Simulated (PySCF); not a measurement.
Geometry relaxation, with input and output: C2H7N

C2H7N, SMILES CNC, computed with PBE0-D3(BJ)/def2-SVPD geometry optimisation, gas phase (PySCF 2.14.0).

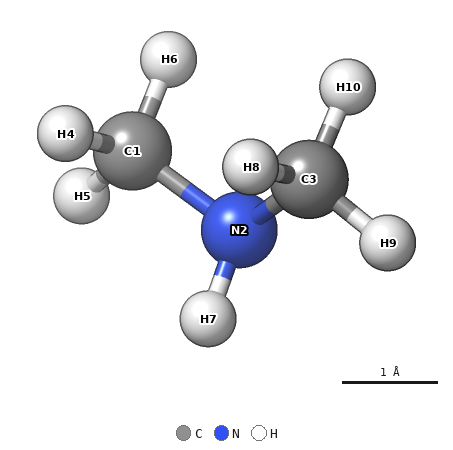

Fig. 1: The structure as given in the input (ball-and-stick view, seen at a tilt; atoms are numbered from 1 in the order of the input).

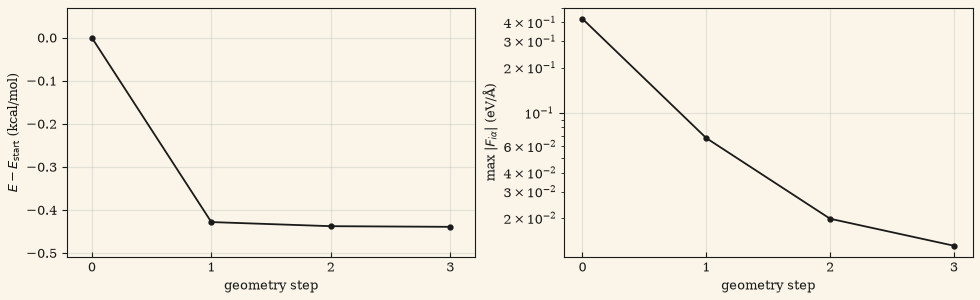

Fig. 2: Progress of the relaxation, step by step (steps are counted from 0).

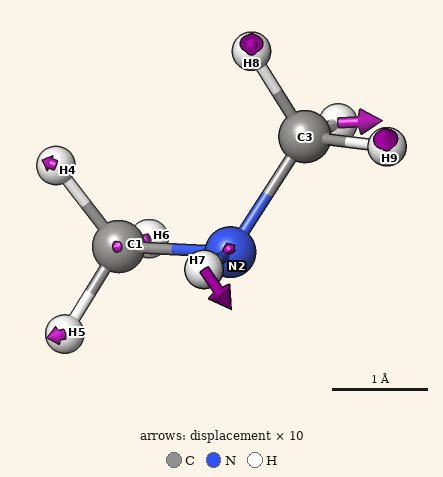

Fig. 3: The starting structure with the displacements as pink arrows, magnified 10 times (ball-and-stick view, seen at a tilt). The two geometries are laid on each other by the best rigid fit. The atom that moves furthest after the best rigid fit is H7 (0.053 Å). By element the largest moves are H 0.053 Å, N 0.012 Å, C 0.009 Å. Distances before and after: C1–H5 1.088 → 1.098 Å, C1–H4 1.102 → 1.111 Å, C1–N2 1.448 → 1.442 Å. The energy falls by 0.44 kcal/mol in 3 geometry steps. Largest force component: 0.42 eV/Å at the start, 0.013 eV/Å at the end. (Atoms are counted from 1 in the order of the input.)

The input and output of the run follow.

Input:
```
{"job": {"xc": "PBE0", "basis": "def2-SVPD", "d3": "d3bj", "grid": 2, "kind": "geom"}, "charge": 0, "multiplicity": 1}
C      1.202588    -0.094100     0.105098
N      0.015255     0.689820    -0.163581
C     -1.185266    -0.117564    -0.219131
H      1.136767    -0.690226     1.029019
H      2.060409     0.571775     0.178324
H      1.363211    -0.776988    -0.729814
H     -0.090126     1.402564     0.553009
H     -1.378652    -0.682939     0.706326
H     -2.038391     0.527846    -0.420914
H     -1.085795    -0.830187    -1.038337
```

The first line tells a small driver script what to run in PySCF; the rest is the geometry in Å.

Launched with:
```bash
OMP_NUM_THREADS=1 python <driver script> task.json out
```

Log:
```
step   0  E = -134.91255453  max force = 0.008199
step   1  E = -134.91323644  max force = 0.001323
step   2  E = -134.91325165  max force = 0.000385
step   3  E = -134.91325404  max force = 0.000255
optimisation converged
```

Trajectory as extended XYZ (Å, eV, eV/Å), 4 frames, from step=0 to step=3:
```
10
Properties=species:S:1:pos:R:3:forces:R:3 step=0 energy=-3671.15760
C     1.2026   -0.0941    0.1051   -0.4216   0.3329  -0.0551
N     0.0153    0.6898   -0.1636   -0.0256  -0.1087   0.2254
C    -1.1853   -0.1176   -0.2191    0.4067   0.3546   0.0595
H     1.1368   -0.6902    1.0290    0.0212  -0.1826   0.2069
H     2.0604    0.5718    0.1783    0.3356   0.1186   0.0145
H     1.3632   -0.7770   -0.7298    0.1492  -0.2331  -0.2129
H    -0.0901    1.4026    0.5530    0.0181   0.0397  -0.0991
H    -1.3786   -0.6829    0.7063   -0.0722  -0.1824   0.1899
H    -2.0384    0.5279   -0.4209   -0.3315   0.0984  -0.0832
H    -1.0858   -0.8302   -1.0383   -0.0799  -0.2375  -0.2459
10
Properties=species:S:1:pos:R:3:forces:R:3 step=1 energy=-3671.17616
C     1.1951   -0.1023    0.1308    0.0592  -0.0585  -0.0211
N     0.0109    0.6642   -0.1658   -0.0122   0.0327   0.0680
C    -1.1915   -0.1295   -0.2112   -0.0453  -0.0672  -0.0310
H     1.1270   -0.6972    1.0679   -0.0042   0.0246  -0.0262
H     2.0688    0.5599    0.2071   -0.0238  -0.0049  -0.0027
H     1.3885   -0.8101   -0.6915    0.0071   0.0149   0.0298
H    -0.0924    1.4273    0.4940    0.0020   0.0201  -0.0177
H    -1.3851   -0.7111    0.7167    0.0098   0.0213  -0.0282
H    -2.0645    0.5093   -0.4050    0.0247  -0.0012   0.0064
H    -1.1210   -0.8525   -1.0399   -0.0173   0.0183   0.0225
10
Properties=species:S:1:pos:R:3:forces:R:3 step=2 energy=-3671.17657
C     1.1973   -0.1032    0.1308    0.0031  -0.0039   0.0005
N     0.0105    0.6622   -0.1632   -0.0012  -0.0156   0.0198
C    -1.1934   -0.1310   -0.2120   -0.0016  -0.0038  -0.0027
H     1.1312   -0.6953    1.0685    0.0005   0.0027  -0.0014
H     2.0680    0.5620    0.2054   -0.0014   0.0025   0.0004
H     1.3931   -0.8116   -0.6892   -0.0049   0.0057   0.0004
H    -0.0924    1.4278    0.4939    0.0002   0.0005  -0.0169
H    -1.3885   -0.7125    0.7144    0.0020   0.0014  -0.0024
H    -2.0631    0.5117   -0.4041    0.0005   0.0028   0.0033
H    -1.1268   -0.8521   -1.0414    0.0028   0.0078  -0.0008
10
Properties=species:S:1:pos:R:3:forces:R:3 step=3 energy=-3671.17663
C     1.1978   -0.1036    0.1314   -0.0075   0.0078   0.0003
N     0.0103    0.6608   -0.1623    0.0020  -0.0131   0.0086
C    -1.1939   -0.1315   -0.2120    0.0067   0.0083  -0.0008
H     1.1332   -0.6945    1.0698    0.0005  -0.0024   0.0032
H     2.0676    0.5629    0.2044    0.0024   0.0009   0.0005
H     1.3928   -0.8122   -0.6883   -0.0002  -0.0018  -0.0038
H    -0.0924    1.4283    0.4923   -0.0011   0.0038  -0.0077
H    -1.3894   -0.7141    0.7133   -0.0001  -0.0038   0.0024
H    -2.0627    0.5127   -0.4028   -0.0027   0.0007   0.0024
H    -1.1276   -0.8507   -1.0429   -0.0002  -0.0005  -0.0051
```

Results in brief:

| quantity | value |
| --- | --- |
| outcome | converged |
| total energy | −134.913254 hartree |
| dipole moment | 0.91 D |
| point group | Cs |
| hardware | 1 CPU thread, shared host |
| wall time | 24 s |
| peak memory | 0.54 GiB |

Hardware: one thread of Arm Neoverse N1. The machine was shared with other jobs.
